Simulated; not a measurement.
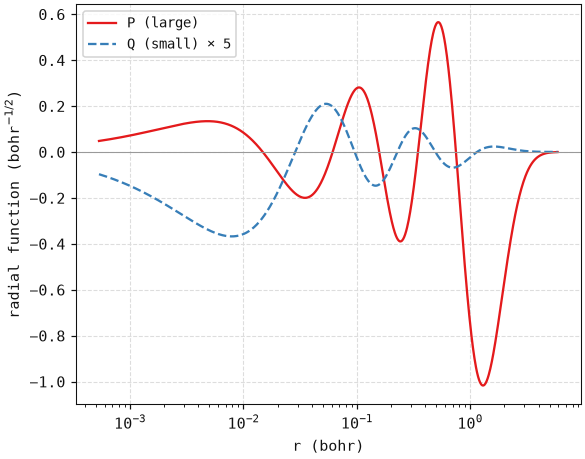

The Pu²⁺ ion; electrons: [Rn] 5f6 (5f5/2: 6). Computed with the in-house radial solver: Dirac Kohn-Sham, LDA (Slater exchange, Perdew-Wang correlation), spin-unpolarised, spherical densities, point nucleus.

The plot shows the large and small radial components of one occupied spinor.

> Which spinor (n, l, j) is it?

It is 6s1/2. The spinor has κ = −1: the large component has l = 0 and 5 radial nodes (r = 0.0148, 0.0612, 0.157, 0.346 and 0.748 bohr), the small one has l = 1. The small component carries 0.031 % of the norm; ⟨r⟩ = 1.42 bohr and the eigenvalue is −62.1 eV. The nodes of P give n − l − 1 and its extent picks the shell; Q has as many nodes as P for κ < 0 and one more for κ > 0.

Timing: the run behind this took 0.2 s on one thread (processor not recorded).
